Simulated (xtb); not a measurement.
**C3H7B (SMILES C=CBC): GFN-FF**

What is the energy change on altering one bond length of C3H7B at GFN-FF? 

The results are computed with xtb 6.7.1.

9 further runs of the same task are left out: 9 set aside as unsound or not needed.

## Step 1: The structure to begin with

The species is C3H7B (11 atoms), meant as a singlet with charge 0. SMILES: `C=CBC`. The shape is that of a PBE0-D4/def2-TZVP optimisation. This is one conformer, not always the lowest.

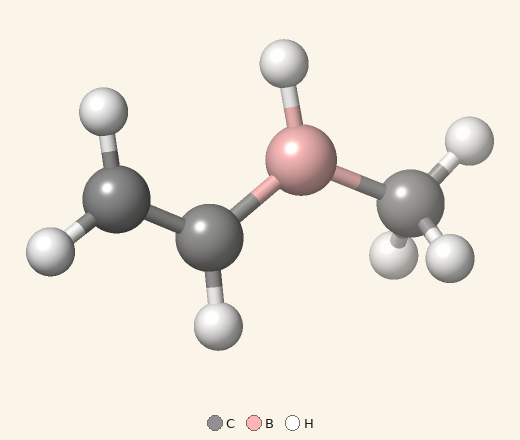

The structure, seen from a chosen angle (carbon grey, boron pink, hydrogen white).

## Step 2: Energy and forces at GFN-FF

input.xyz

```xyz
11
start
C     -1.811200     0.396800     0.970100
C     -0.942800    -0.124700     0.097600
B      0.556800     0.239600     0.148600
C      1.587000    -0.368900    -0.853000
H     -2.871700     0.158400     0.964800
H     -1.475800     1.092700     1.734300
H     -1.331100    -0.818800    -0.648500
H      0.894500     1.017600     1.001800
H      1.279900    -0.144300    -1.882900
H      2.618100    -0.040700    -0.722200
H      1.561700    -1.464800    -0.790200
```

The run is started by

```
$ xtb input.xyz --grad --uhf 0 --gff | tee input.out
```

What it wrote:

```text
* xtb version 6.7.1
[...]
         ::                     SUMMARY                     ::
         :::::::::::::::::::::::::::::::::::::::::::::::::::::
         :: total energy              -1.568759628739 Eh    ::
         :: gradient norm              0.032432649797 Eh/a0 ::
         ::.................................................::
         :: bond energy               -1.628659022554 Eh    ::
         :: angle energy               0.001647738121 Eh    ::
         :: torsion energy             0.000172713838 Eh    ::
         :: repulsion energy           0.066503422159 Eh    ::
         :: electrostat energy        -0.004720061667 Eh    ::
         :: dispersion energy         -0.003886826239 Eh    ::
         :: HB energy                  0.000000000000 Eh    ::
         :: XB energy                  0.000000000000 Eh    ::
         :: bonded atm energy          0.000182407603 Eh    ::
         :: external energy            0.000000000000 Eh    ::
         :: add. restraining           0.000000000000 Eh    ::
         :: total charge              -0.000000000000 e     ::
[...]
molecular dipole:
                 x           y           z       tot (Debye)
 q only:        0.029      -0.019      -0.029       0.116
           -------------------------------------------------
          | TOTAL ENERGY               -1.568759628739 Eh   |
          | GRADIENT NORM               0.032432649797 Eh/α |
           -------------------------------------------------
########################################################################
[WARNING] Runtime exception occurred
-1- gfnff_setup: Could not read topology file.
########################################################################
[...]
```

Standard error:

```text
normal termination of xtb
```

Wall time 0.069 s (1 thread of AMD EPYC, shared host).

## Step 3: The distorted shape

mol.xyz

```xyz
11

C     -1.76514     0.36311     1.12457
C     -0.89674    -0.15839     0.25207
B      0.60286     0.20591     0.30307
C      1.63306    -0.40259    -0.69853
H     -2.82564     0.12471     1.11927
H     -1.42974     1.05901     1.88877
H     -1.28504    -0.85249    -0.49403
H      0.94056     0.98391     1.15627
H      1.27990    -0.14430    -1.88290
H      2.66416    -0.07439    -0.56773
H      1.60776    -1.49849    -0.63573
```

The run is started by

```
$ xtb mol.xyz --gff --grad > run.log
```

What it wrote:

```text
* xtb version 6.7.1
[...]
         ::                     SUMMARY                     ::
         :::::::::::::::::::::::::::::::::::::::::::::::::::::
         :: total energy              -1.553750018815 Eh    ::
         :: gradient norm              0.127187062177 Eh/a0 ::
         ::.................................................::
         :: bond energy               -1.608608189146 Eh    ::
         :: angle energy               0.001582293706 Eh    ::
         :: torsion energy             0.000161326689 Eh    ::
         :: repulsion energy           0.061471505086 Eh    ::
         :: electrostat energy        -0.004647010020 Eh    ::
         :: dispersion energy         -0.003898350834 Eh    ::
         :: HB energy                  0.000000000000 Eh    ::
         :: XB energy                  0.000000000000 Eh    ::
         :: bonded atm energy          0.000188405704 Eh    ::
         :: external energy            0.000000000000 Eh    ::
         :: add. restraining           0.000000000000 Eh    ::
         :: total charge              -0.000000000000 e     ::
[...]
molecular dipole:
                 x           y           z       tot (Debye)
 q only:        0.025      -0.019      -0.022       0.098
           -------------------------------------------------
          | TOTAL ENERGY               -1.553750018815 Eh   |
          | GRADIENT NORM               0.127187062177 Eh/α |
           -------------------------------------------------
########################################################################
[WARNING] Runtime exception occurred
-1- gfnff_setup: Could not read topology file.
########################################################################
[...]
```

Standard error:

```text
normal termination of xtb
```

Wall time 0.062 s (1 thread of AMD EPYC, shared host).

## Step 4: Results

Level: GFN-FF.

| quantity | value |
| --- | --- |
| first shape: steric energy (arbitrary zero) | -1.56876 Eh |
| first shape: dipole moment (from atomic charges) | 0.12 D |
| first shape: dispersion energy | -10.20 kJ/mol |
| first shape: largest force on an atom | 0.698 eV/Å |
| distorted shape: steric energy (arbitrary zero) | -1.55375 Eh |
| distorted shape: dipole moment (from atomic charges) | 0.10 D |
| distorted shape: dispersion energy | -10.24 kJ/mol |
| distorted shape: largest force on an atom | 4.527 eV/Å |
| energy change with the C4–H9 bond stretched from 1.098 to 1.263 Å | 0.408 eV |

What this shows: With the C4–H9 bond stretched from 1.098 to 1.263 Å the energy rises by 0.41 eV (39.4 kJ/mol). The first shape isn't relaxed at this level, so the change isn't measured from a minimum. The largest force (first shape) is 0.70 eV/Å: the shape isn't a stationary point for this species at this level.
